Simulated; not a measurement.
## Electronic structure of CH$_{6}$BClN$_{2}$ in real space

```xyz
11

B     0.3544   -0.7498    0.8443
N    -0.2878    0.5732    0.2332
C    -0.5059    0.5464   -1.2259
N     1.5914   -0.5678    1.2718
H     0.4186    1.2638    0.4865
Cl   -0.8432   -2.0999    0.7502
H    -1.1555    0.8083    0.7100
H     0.4488    0.3369   -1.7052
H    -0.8987    1.5005   -1.5777
H    -1.2055   -0.2548   -1.4556
H     2.0835   -1.3565    1.6685
```

The product side of a reaction path; geometry: PBE0-D4/def2-TZVP.

Level of theory: RKS PBE0-D4/def2-TZVPP.

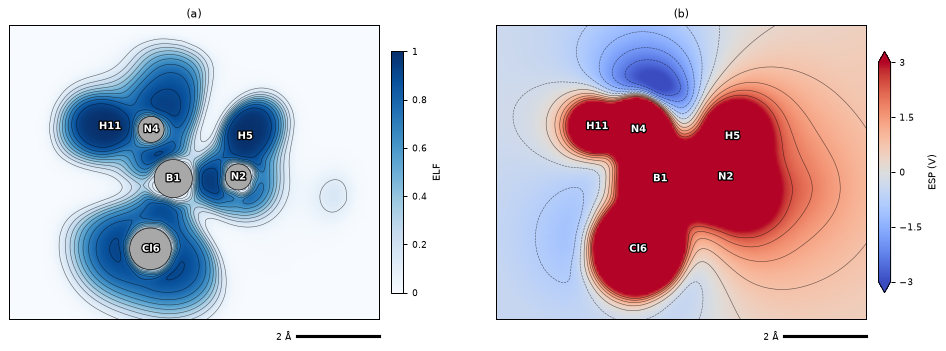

Figure 1. (a) ELF; (b) electrostatic potential on the plane of atoms N2, B1 and N4. Grey discs cover the atomic cores in the ELF map.

Read the bonding off the picture.

Answer.
- The section cuts through B, N, H and Cl sites.
- B–N (1.32 Å): the ELF peaks at about 0.90 between the atoms; a short, strongly polar bond.
- B–Cl (1.81 Å): the ELF peaks at about 0.90 between the atoms (a polar covalent bond).
- N–H (1.01 Å): the ELF climbs to about 1 towards the hydrogen, as it does in any bond to H (an ordinary covalent bond to hydrogen).
- The ELF also peaks beside Cl6 and N4, away from the bonds: lone-pair regions.
- In this plane, outside the dense part of the molecule, the potential is most negative (−3.3 V) near N4.

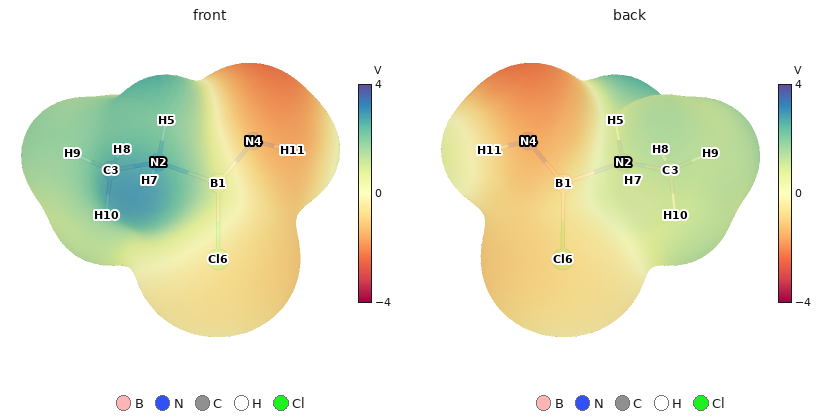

Figure 2. The molecular electrostatic potential painted on the density surface at 0.002 e/bohr³, seen from the front and from behind; the colour scale runs from red (negative) to blue (positive).

Where is the surface potential most negative and most positive?

Answer. The most negative region (about −2.2 V) lies over N4, the most positive (about +3.0 V) over H7. N4 is a likely acceptor of a hydrogen bond.

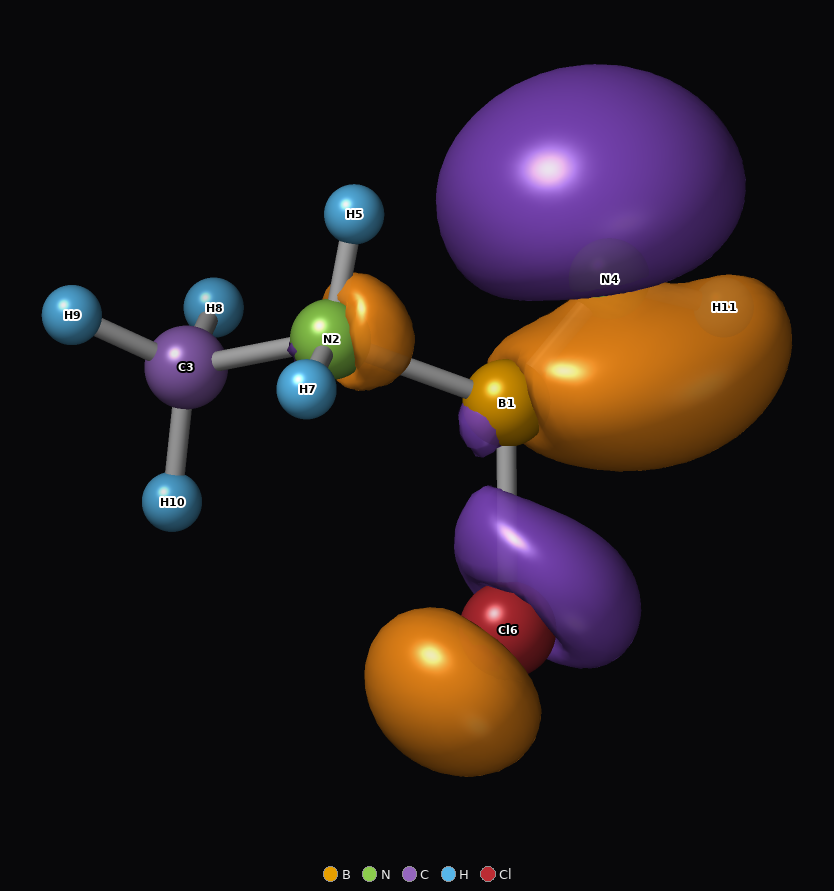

Figure 3. The HOMO−1 at ±0.1 Å⁻³ᐟ² (orange and purple are the two phases), seen across its widest extent.

Describe this orbital and give its energy.

Answer. By Hirshfeld shares it lies mainly on N4 (about 70 %), Cl6 (about 10 %) and B1 (about 10 %); largely a lone pair of N4. Its energy is −6.64 eV.

Run time: a run of the PBE0-D4/def2-TZVPP calculation behind this (11 atoms in its input) took 2.9 s (wall time) on 4 threads of Arm Neoverse V2. Launch command: `dft run in.yaml --threads 4 --pin off --events-out ev --progress --plain --max-ram 9574MiB`. The host was shared, so the time is rough. The program was a development build.
